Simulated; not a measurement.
**Wannier-function calculation of ZnS**

- system: ZnS (Pm-3m, 2 atoms in the cell)
- method: maximally localised Wannier functions of PBE bands, plane waves, PAW, no spin polarisation

The structure was built on a prototype by a generator. The geometry comes from this level: r2SCAN. It belongs to a series of runs on one base structure; here: anion s p. Figures and captions count atoms from 1; the log counts them from 0 in places.

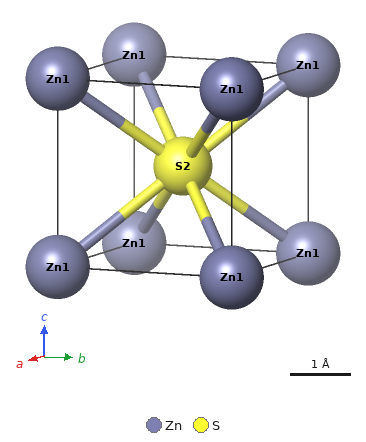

Fig. 1: The structure as given in the input (ball-and-stick view of the cell of the calculation, seen slightly off an axis; atoms are numbered from 1 in the order of the input). Near neighbours in the crystal (not all of them lie inside the picture): Zn has 8 S at 2.75 Å; S has 8 Zn at 2.75 Å.

Input file:
```yaml
crystal:
  lattice:
    - [3.1792338589, 0.0, 0.0]
    - [0.0, 3.1792338589, 0.0]
    - [0.0, 0.0, 3.1792338589]
  atoms:
    - { symbol: Zn, position: [0.0, 0.0, 0.0] }
    - { symbol: S, position: [0.5, 0.5, 0.5] }
kpoints:
  mp_grid: { grid: [6, 6, 6] }
  band_path:
    path:
      - [[0.0, 0.0, 0.0], [-2.21370694904e-52, 0.5, -1.009640492989e-35], [0.5, 0.5, -3.028921478967e-35], [0.0, 0.0, 0.0], [0.5, 0.5, 0.5], [-2.21370694904e-52, 0.5, -1.009640492989e-35]]
      - [[0.5, 0.5, 0.5], [0.5, 0.5, -3.028921478967e-35]]
    npoints: 10
hamiltonian:
  xc: pbe
scf:
  occupations: { method: fermi_dirac, width: 0.02 }
  n_extra_bands: 6
output:
  forces: false
  stress: false
  eigenvalues: true
  wannier:
    kmesh: [8, 8, 8]
    projections: [{ species: S, l: s, shell: 3 }, { species: S, l: p, shell: 3 }]
    minimise: true
    write_hr: true
    conv_tol: 1.0e-08
    max_iter: 3000
  write_density: true
  write_potential: true
  elf: true
  volumetric_format: npy
```

File wannier.win:
```
! dft wannier90 interface
! projections by site (counted from 0) and shell: 1 3S, 1 3P
! states of the run's bands (counted from 1): 1-1, combinations of 7-10
! their least projectability: 0.3377
num_bands = 4
num_wann  = 4
num_iter  = 2000
conv_tol = 1e-8
conv_window = 5
guiding_centres = true
write_hr = true

begin unit_cell_cart
Ang
             3.1792338589                      0.0                      0.0
                      0.0             3.1792338589                      0.0
                      0.0                      0.0             3.1792338589
end unit_cell_cart

begin atoms_frac
Zn                       0.0                      0.0                      0.0
S                        0.5                      0.5                      0.5
end atoms_frac

mp_grid = 8 8 8
```

Hardware: 4 threads of Arm Neoverse V1, 24 GiB of memory available, shared host.

Launched with:
```bash
dft run input.yaml --threads 4 --pin off --max-ram 3686MiB --backend cpu --events-out ev --progress --plain --runs-dir out
```

What the program printed:
```
scf.n_extra_bands = 6 over 9 filled bands (N_el = 18.0): the run solves 15 bands
Engine: dft, aarch64-unknown-linux-gnu
Pseudopotentials: kind: paw
Pseudopotential: Zn, paw, valence charge 12, recommended cutoff 420 eV (normal), Zn.paw
Pseudopotential: S, paw, valence charge 6, recommended cutoff 420 eV (normal), S.paw
Functional definition: PBE
  parameter kappa = 0.804
  parameter beta = 0.06672455060314922
  exchange = pbe_x(kappa = kappa, mu = beta*pi^2/3)
  correlation = pbe_c(beta = beta)
Crystal: 2 atoms, lattice volume = 32.134 Å³
Basis set: ecut = 420 eV, 619 PW (Γ)
Bands: 15, of which v1, the nominal top of the filled ones, is band 9 counted from 1 (8 counted from 0)
Symmetry: 48 space group operations
Space group: Pm-3m (ITA 221), of the structure as read, at distance tolerance 3.2e-5 Å
k-points: 20 of 216
Non-local potential: Zn, projectors of the file, l = 0: 2, l = 1: 2, l = 2: 3, l = 3: 1
Non-local potential: S, projectors of the file, l = 0: 2, l = 1: 2, l = 2: 2
PAW form: soft (Blöchl's): semilocal exchange-correlation on the pseudo side does not see the compensation charge
PAW one-centre angular grid: Zn, 590 points (default); XC on 64 Gauss nodes
PAW one-centre angular grid: S, 110 points (default); XC on 64 Gauss nodes
Initial density: superposition of atomic densities (neutral atoms: chi_scale 0, normalization atom), corrected by the library's trained network
Initial wavefunctions: pseudopotential atomic-orbital guess
Functional: x = pbe(κ = 0.804, μ = 0.2195149727645171), c = pbe(β = 0.06672455060314922)
SCF iter   1: F=—  HF=-4220.782112 eV  |F-HF|=—  |Δ(HF+E_count)|=         —  Δρ=1.92e-3  dr2=2.27e-3  ethr=1.77e-3  ⟨swp⟩=5.8  Hψ=1692  notcnv=0  defer=1
preconditioner: auto → none  [metal: Δε(μ)=0.024 eV  Ē_g=13.914 eV  σ=0.020 eV  W_gap=0.29  n_scr=6 (ndim 8)  ℏωp=27.8 eV  f_vac=0.000  D(μ)=4.41/eV (n_scr^D=80)  sad-step TF]
SCF iter   2: F=—  HF=-4220.782340 eV  |F-HF|=—  |Δ(HF+E_count)|=   2.28e-4  Δρ=1.80e-3  dr2=1.51e-3  ethr=1.26e-5  ⟨swp⟩=2.5  Hψ=646  notcnv=0  defer=19
SCF iter   3: F=—  HF=-4220.782227 eV  |F-HF|=—  |Δ(HF+E_count)|=   1.13e-4  Δρ=9.07e-4  dr2=5.46e-4  ethr=8.39e-6  ⟨swp⟩=1.1  Hψ=285  notcnv=0  defer=19
SCF iter   4: F=—  HF=-4220.782159 eV  |F-HF|=—  |Δ(HF+E_count)|=   6.75e-5  Δρ=1.64e-4  dr2=4.48e-6  ethr=3.03e-6  ⟨swp⟩=1.0  Hψ=275  notcnv=0  defer=19
SCF iter   5: F=—  HF=-4220.782165 eV  |F-HF|=—  |Δ(HF+E_count)|=   5.16e-6  Δρ=4.60e-5  dr2=4.16e-7  ethr=2.49e-8  ⟨swp⟩=2.0  Hψ=448  notcnv=0  defer=19
SCF iter   6: F=—  HF=-4220.782166 eV  |F-HF|=—  |Δ(HF+E_count)|=   8.92e-7  Δρ=2.92e-5  dr2=2.35e-7  ethr=5.56e-10  ⟨swp⟩=5.2  Hψ=1064  notcnv=0
SCF iter   7: F=-4220.782165 eV  HF=-4220.782166 eV  |F-HF|=1.17e-8  |Δ(HF+E_count)|=   4.13e-8  Δρ=6.16e-6  dr2=1.65e-8  ethr=5.56e-10  ⟨swp⟩=1.1  Hψ=787  notcnv=0
SCF 1 converged in 7 iterations: F = -4220.782165 eV  dr2 = 1.65e-8
  greatest PAW one-centre occupation: 0.986 electrons in one spin orbital (limit 2), on the Zn atom at site 0 (counted from 0), in its partial waves of l = 2
NSCF: frozen V_eff on 62 k-points
NSCF: frozen V_eff on 38 k-points
the Wannier pass solved 38 of the 512 points of its mesh, and has the states at the others by symmetry: states obtained by the crystal's operations at points that were solved too leave a residual of 3.61e-13 eV (read by the count's bands and the next), within 5.56e-6 eV
NSCF: frozen V_eff on 38 k-points
the Wannier pass solved 38 of the 512 points of its mesh, and has the states at the others by symmetry: states obtained by the crystal's operations at points that were solved too leave a residual of 2.65e-13 eV (read by the count's bands and the next), within 5.56e-6 eV
SCF converged after 7 iterations
Free energy (F): -4220.782165 eV
Harris-Foulkes:  -4220.782166 eV  (|F-HF|=1.17e-8)
Internal energy: -4220.776754 eV  (E = F + TS)
E sigma→0 (E₀):  -4220.779460 eV
Entropy (-TS):   -0.005411 eV (-2.706 meV/atom)
Fermi energy:    9.424796 eV
--- Per-component energies (eV) ---
  E_band       = 54.919425
  E_kinetic    = 236.841455
  E_local      = -1759.417035  (includes V_loc(G=0)·N_el)
  E_nonlocal   = 645.654922
  E_hartree    = 738.225262
  E_xc         = -233.011586
  E_vxc        = -137.789736  (∫ρ·V_xc dr)
  E_paw        = -2430.968726  (= ΣΔE_a)
  E_vpaw       = -406.821610  (= ΣTr[D̂ρ^β])
  E_aug_tail   = -0.000350  (compensation charges beyond the density's cutoff)
  E_ewald      = -1418.100696
  E_smearing   = -0.005411  (= −TS)
  E_closure    = -0.000000  (closes the sum)
  Σ components = -4220.782165   (vs F -4220.782165, Δ=0.00e0)
--- Band table (eV; the first three rows and the last of 20) ---
  k-point 0: bands = ["-5.2244", "2.2220", "2.2220", "2.6250", "2.6250", "2.6250", "8.0074", "8.0074", "8.0074", "8.8234", "15.4100", "15.4100", "21.5976", "21.5976", "21.5976"]
  k-point 1: bands = ["-4.9449", "2.2366", "2.2388", "2.5627", "2.5627", "2.6301", "5.6546", "8.3041", "8.3041", "10.4232", "15.6636", "16.5842", "19.7476", "19.7476", "20.7060"]
  k-point 2: bands = ["-4.2444", "1.9349", "2.2725", "2.4469", "2.4469", "2.6405", "3.6015", "8.9854", "8.9854", "11.8501", "15.9341", "16.3309", "17.4604", "17.4604", "22.6798"]
  k-point 19: bands = ["-1.6435", "1.8611", "1.8611", "1.8611", "2.7699", "2.7699", "6.6855", "6.6855", "6.6855", "10.5946", "10.5946", "10.5946", "11.6415", "27.9700", "27.9700"]
Wannier search: line search 1 of at most 3000: gauge-dependent spread (as the search counts it) 1.4685553 Å², largest recent change 3.7e-1 Å² and fall left 7.1e-4 Å² against conv_tol 1.0e-8 Å², 0 stops escaped
```

File rho_z.tsv:
```
# z_ang	rho[e/angstrom^3]
# format = dft-planar-average/11
# lattice	3.179233859	0.000000000	0.000000000
# lattice	0.000000000	3.179233859	0.000000000
# lattice	0.000000000	0.000000000	3.179233859
# sites	2
# site	30	0.000000000	0.000000000	0.000000000
# site	16	1.589616929	1.589616929	1.589616929
0.000000	1.611301e0
0.132468	1.385935e0
0.264936	9.240064e-1
0.397404	5.554752e-1
0.529872	3.731633e-1
0.662340	3.115354e-1
0.794808	3.068583e-1
0.927277	3.295072e-1
1.059745	3.610445e-1
1.192213	3.851813e-1
1.324681	3.945782e-1
1.457149	3.932719e-1
1.589617	3.912096e-1
1.722085	3.932719e-1
1.854553	3.945782e-1
1.987021	3.851813e-1
2.119489	3.610445e-1
2.251957	3.295072e-1
2.384425	3.068583e-1
2.516893	3.115354e-1
2.649362	3.731633e-1
2.781830	5.554752e-1
2.914298	9.240064e-1
3.046766	1.385935e0
```

File v_z.tsv:
```
# z_ang	v_es[eV]	v_tot[eV]
# format = dft-planar-average/11
# xc	pbe
# density_cutoff_ev	1680
# datasets	Zn=:simpson_from_first_knot:soft	S=:simpson_from_first_knot:soft
# lattice	3.179233859	0.000000000	0.000000000
# lattice	0.000000000	3.179233859	0.000000000
# lattice	0.000000000	0.000000000	3.179233859
# sites	2
# site	30	0.000000000	0.000000000	0.000000000
# site	16	1.589616929	1.589616929	1.589616929
0.000000	1.731312e0	-9.833757e0
0.132468	1.986154e0	-9.446442e0
0.264936	2.710775e0	-8.486830e0
0.397404	3.779167e0	-7.157430e0
0.529872	4.976961e0	-5.654699e0
0.662340	6.063213e0	-4.369667e0
0.794808	6.635951e0	-3.814247e0
0.927277	6.278597e0	-4.344990e0
1.059745	5.121687e0	-5.706796e0
1.192213	3.946067e0	-7.176129e0
1.324681	3.232536e0	-8.258218e0
1.457149	2.891851e0	-8.881982e0
1.589617	2.797923e0	-9.082988e0
1.722085	2.891851e0	-8.881982e0
1.854553	3.232536e0	-8.258218e0
1.987021	3.946067e0	-7.176129e0
2.119489	5.121687e0	-5.706796e0
2.251957	6.278597e0	-4.344990e0
2.384425	6.635951e0	-3.814247e0
2.516893	6.063213e0	-4.369667e0
2.649362	4.976961e0	-5.654699e0
2.781830	3.779167e0	-7.157430e0
2.914298	2.710775e0	-8.486830e0
3.046766	1.986154e0	-9.446442e0
```

File wannier.spreads.toml:
```
omega_i_ang2 = 10.131373681245293
omega_d_ang2 = 0.0022285212119436157
omega_od_ang2 = 0.8625312399590891
omega_total_ang2 = 10.996133442416326
least_projectability = 0.33768841816915474
b_vectors_match_mmn = true
n_iter = 49
converged = true
rejected_fitted_steps = 4

[[wannier]]
r = [1.333484645537592, 1.845772539211824, 1.8457665234615799]
spread = 2.664962081492348

[[wannier]]
r = [1.515408444789983, 1.1794639414270411, 1.6638395770891818]
spread = 2.77705167416653

[[wannier]]
r = [1.515393576027005, 1.6638158365920361, 1.179463038170285]
spread = 2.7770550117412727

[[wannier]]
r = [1.999773340657517, 1.6638238069417215, 1.6638068108423167]
spread = 2.7770646750172894

[[curvature_check]]
after_line_search = 9
omega_tilde_before_ang2 = 1.466363623985247
krylov_steps = 25
lowest_ritz_value_ang2 = -1.6744750206933166
residual_ang2 = 7.242896132798886e-9
settled = true
first_negative_step = 3
curvature_along_ang2 = -1.67447502066624
angle_rad = 0.7949893561098867
omega_tilde_after_ang2 = 1.0450770886607506
outcome = "escaped"

[[curvature_check]]
after_line_search = 49
omega_tilde_before_ang2 = 0.8647597611710327
krylov_steps = 28
lowest_ritz_value_ang2 = 0.022201945827281536
residual_ang2 = 5.5537578670825376e-11
settled = true
outcome = "no-negative-curvature"
```

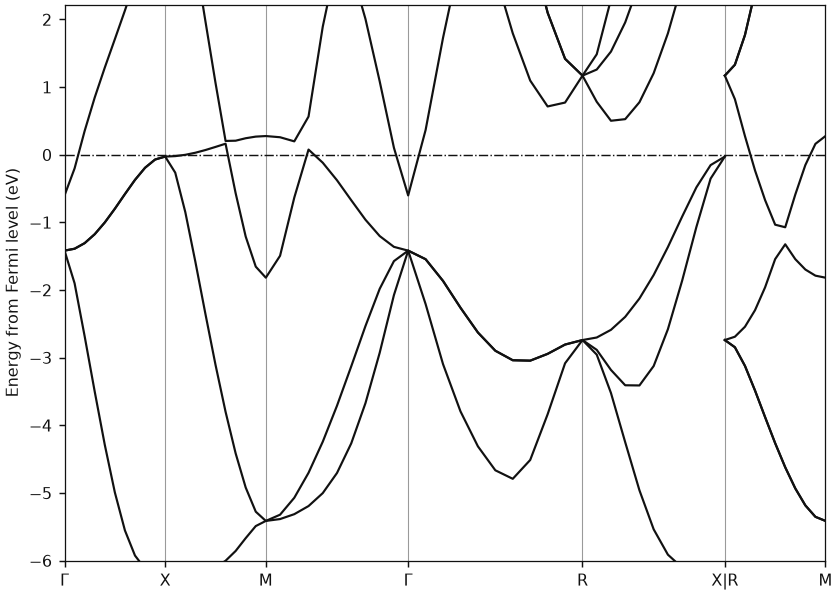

Fig. 2: Band structure along Γ–X–M–Γ–R–X|R–M, with energies from the Fermi level. Bands cross the Fermi level: a metal at this level of theory.

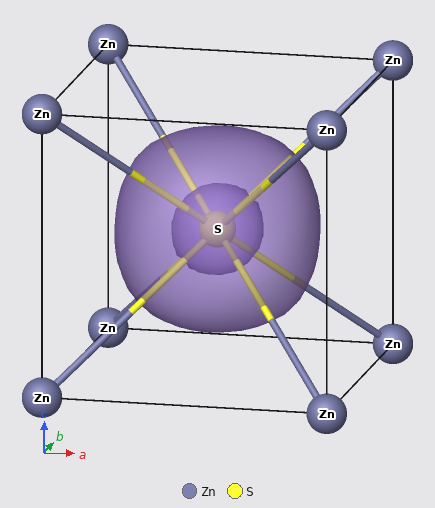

Fig. 3: Isosurface of the ELF at 0.65 (purple), seen slightly off an axis. Core shells and regions of very low density are left out. Sticks mark near contacts. The outline is the cell set on symmetry axes. Values along the shortest contacts: Zn–S (2.75 Å): the ELF peaks at about 0.85 in the valence shell of S, 0.8 Å from its nucleus, and drops to about 0.15 between the two atoms, which marks ionic bonding with no shared pair. In a PAW calculation such maps are meaningful between the atoms, not at the nuclei.

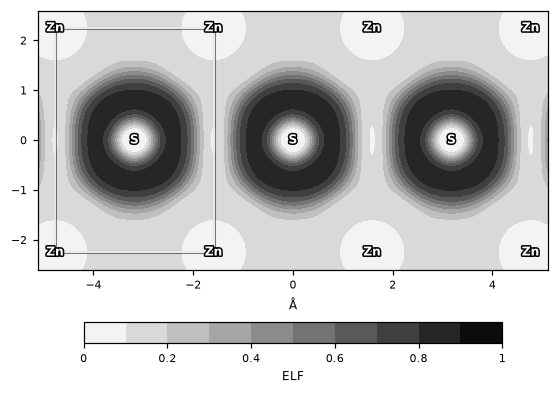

Fig. 4: ELF on the (011) plane of the conventional cell. The section cuts through Zn and S sites.

Results in brief:

| quantity | value |
| --- | --- |
| outcome | converged |
| space group (tolerance 0.01 Å) | Pm-3m (221) |
| electrons treated | 18 |
| free energy | −4220.7822 eV |
| total spread of the Wannier functions | 10.996 Å² |
| Fermi energy | 9.425 eV |
| band gap | none (metallic) |
| wall time | 1.7 s (CPU time 5.5 s) |
| peak memory | 0.35 GiB |
